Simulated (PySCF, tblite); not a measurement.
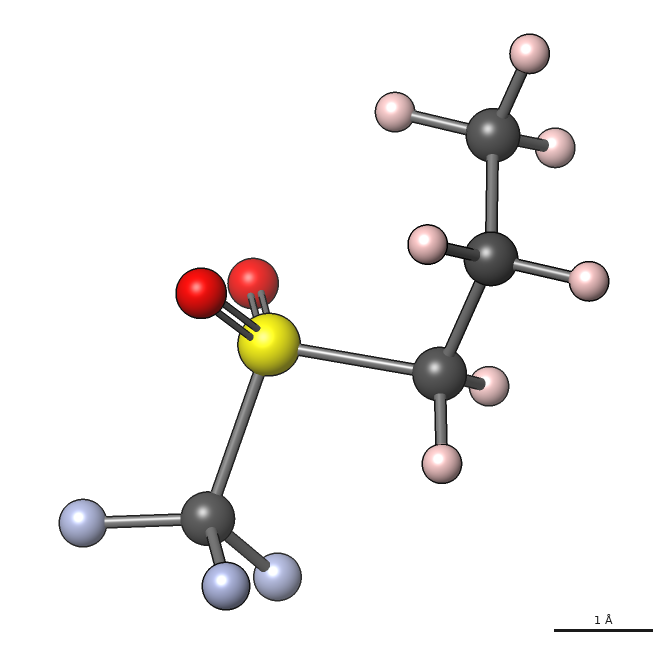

Rendered structure (ball-and-stick style). Colours: carbon dark grey, sulfur yellow, oxygen red, fluorine light blue, hydrogen pink.

The geometry was computed by an optimisation with GFN2-xTB. A GFN2-xTB frequency run at this geometry shows a minimum.

Identify the structure.

Formula C4H7F3O2S. As SMILES it reads `CCCS(=O)(=O)C(F)(F)F`. It has no ring. Among its groups: sulfone, C–F bond. This geometry has C1 symmetry. Coordination: 4 C tetrahedral; 1 S tetrahedral.

More results for the same structure follow; atom numbers are the same in all pictures, views and colours differ.

Geometry

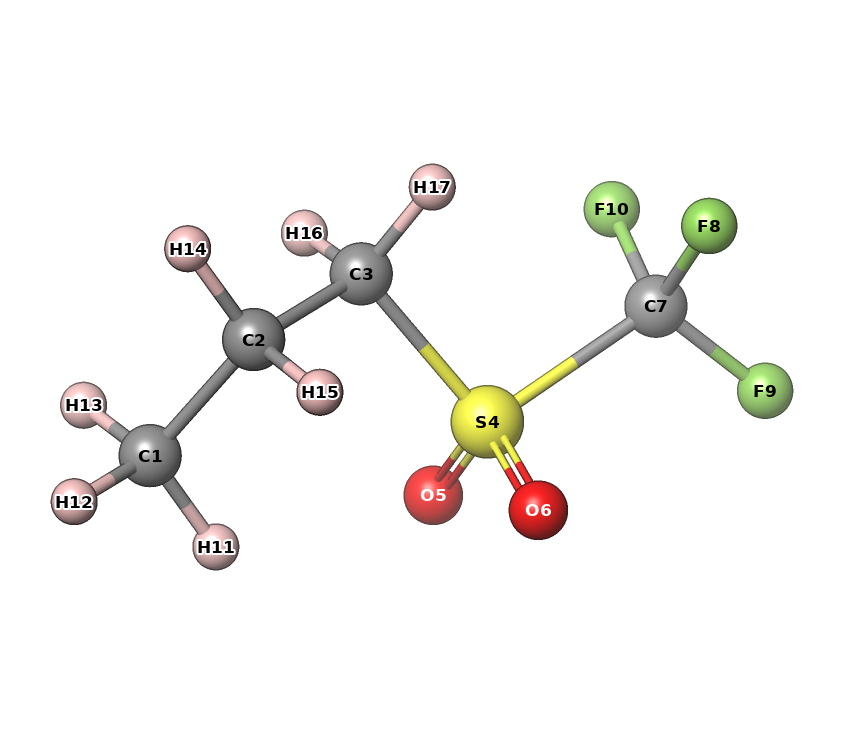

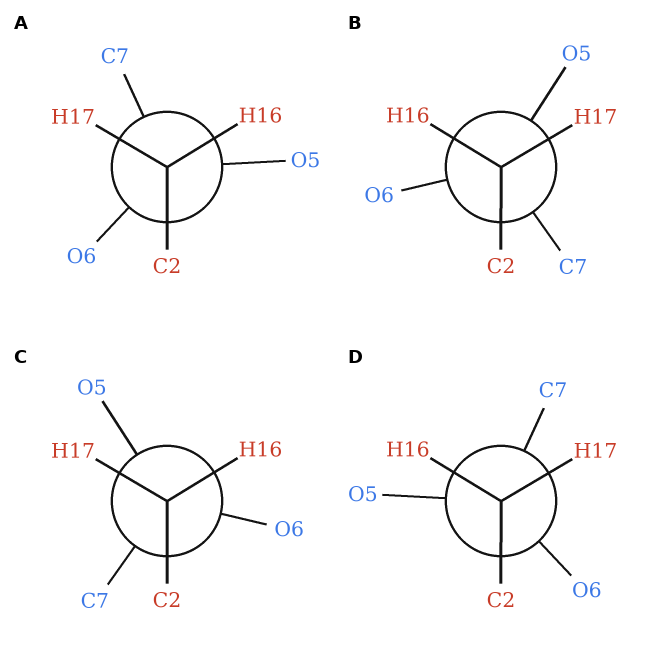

Distant atoms are faded towards the background colour. Bonds that would overlap in a projection are set slightly apart. A GFN2-xTB frequency run at this geometry shows a minimum.

Which Newman projection shows the view along C3–S4, with C3 in front?

D. The torsion angle C2–C3–S4–O5 is 93°, about perpendicular.

Charges

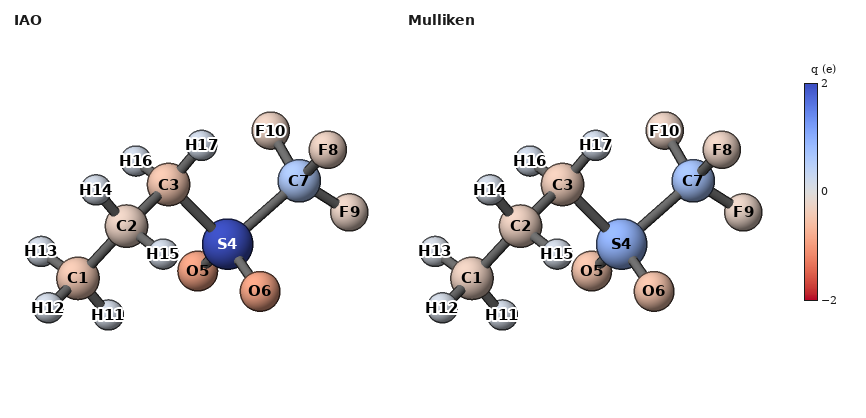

Atomic charges of one calculation by 2 schemes, on one colour scale. A GFN2-xTB frequency run at this geometry shows a minimum. Method: PBE0/pcSseg-1 (PySCF 2.14.0).

Which scheme gives the most polar picture (largest mean size of the charges)?

The IAO charges are the largest in size here.

On which atom do the schemes disagree most?

On S4 (from 0.90 to 1.94 e).

List the charges (e), one line for each set of equivalent atoms.

| atom | IAO | Mulliken |
| --- | --- | --- |
| C1 | −0.42 | −0.29 |
| C2 | −0.26 | −0.28 |
| C3 | −0.46 | −0.35 |
| S4 | 1.94 | 0.90 |
| O5 | −0.87 | −0.50 |
| O6 | −0.87 | −0.50 |
| C7 | 0.61 | 0.70 |
| F8 | −0.27 | −0.25 |
| F9 | −0.24 | −0.23 |
| F10 | −0.27 | −0.25 |
| H11 | 0.15 | 0.15 |
| H12 | 0.15 | 0.13 |
| H13 | 0.14 | 0.12 |
| H14 | 0.15 | 0.14 |
| H15 | 0.16 | 0.16 |
| H16 | 0.18 | 0.18 |
| H17 | 0.17 | 0.18 |

Electronic properties

A GFN2-xTB frequency run at this geometry shows a minimum. Properties computed with PBE0/pcSseg-1, gas phase (PySCF 2.14.0).

Predict the main results.

- dipole moment: 3.93 D
- HOMO energy (Kohn–Sham orbital): −8.86 eV
- LUMO energy (Kohn–Sham orbital): 0.24 eV
- HOMO–LUMO gap: 9.09 eV

Quadrupole coupling

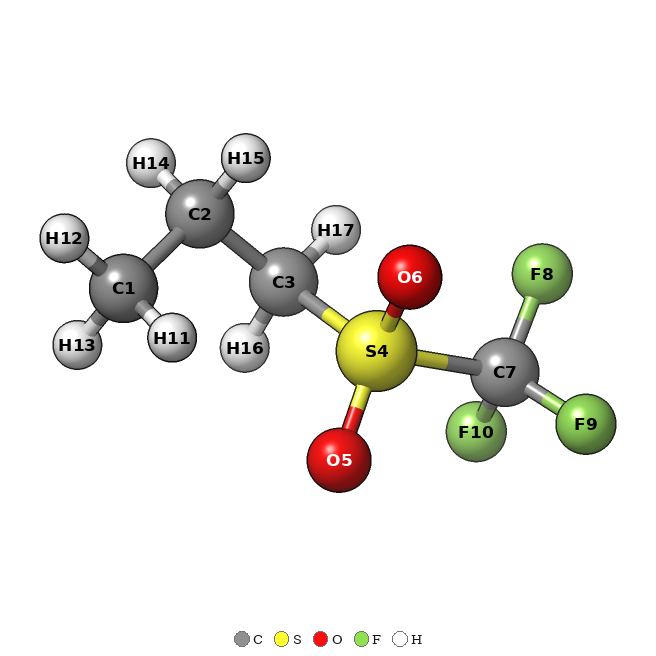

A GFN2-xTB frequency run at this geometry shows a minimum. Electric field gradients from the ground-state density, PBE0/pcSseg-1 (PySCF 2.14.0), non-relativistic apart from any core potentials.

Give the largest field-gradient component, the quadrupole coupling constant and the asymmetry for 33S at S4 (Q = −67.81 mb), 17O at O5 (Q = −25.6 mb), 17O at O6 (Q = −25.6 mb), 2H at H11 (Q = 2.86 mb), 2H at H12 (Q = 2.86 mb).

```
atom  V_zz (a.u.)  e²qQ/h (MHz)     η
  S4        0.479         −7.62  0.05
  O5        1.283         −7.72  0.21
  O6        1.260         −7.58  0.18
 H11        0.307         0.206  0.07
 H12        0.316         0.213  0.02
```

Bond orders

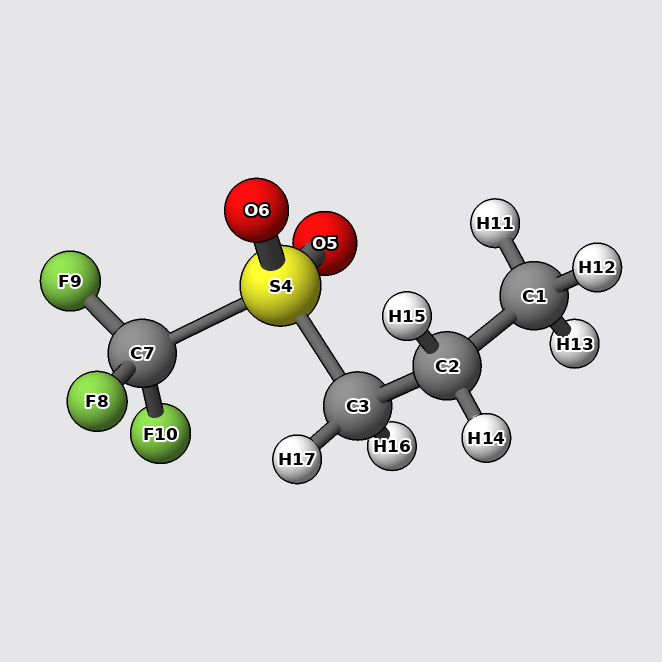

The thickness of each stick grows with its Mayer bond order. A GFN2-xTB frequency run at this geometry shows a minimum. Computed with PBE0/pcSseg-1 (PySCF 2.14.0).

List the Mayer bond orders of C1–C2, C2–C3, C3–S4, S4–O5, S4–O6, S4–C7, C7–F8, C7–F9, C7–F10 (bonds between heavy atoms, one of each equivalent set).

```json
{"bond": "C1–C2", "Mayer order": "1.05", "length (Å)": "1.523"}
{"bond": "C2–C3", "Mayer order": "1.03", "length (Å)": "1.517"}
{"bond": "C3–S4", "Mayer order": "0.83", "length (Å)": "1.818"}
{"bond": "S4–O5", "Mayer order": "1.75", "length (Å)": "1.427"}
{"bond": "S4–O6", "Mayer order": "1.74", "length (Å)": "1.426"}
{"bond": "S4–C7", "Mayer order": "0.72", "length (Å)": "1.906"}
{"bond": "C7–F8", "Mayer order": "0.99", "length (Å)": "1.336"}
{"bond": "C7–F9", "Mayer order": "1.04", "length (Å)": "1.321"}
{"bond": "C7–F10", "Mayer order": "0.99", "length (Å)": "1.336"}
```

Mulliken values depend strongly on the basis set and can even reverse the polarity of a bond.

Wall time with 17 atoms in the input: PBE0/pcSseg-1 NMR shielding in PySCF, 41 s, on one thread of Arm Neoverse V1. Time covers all that its run computed. The hosts were shared with other jobs.
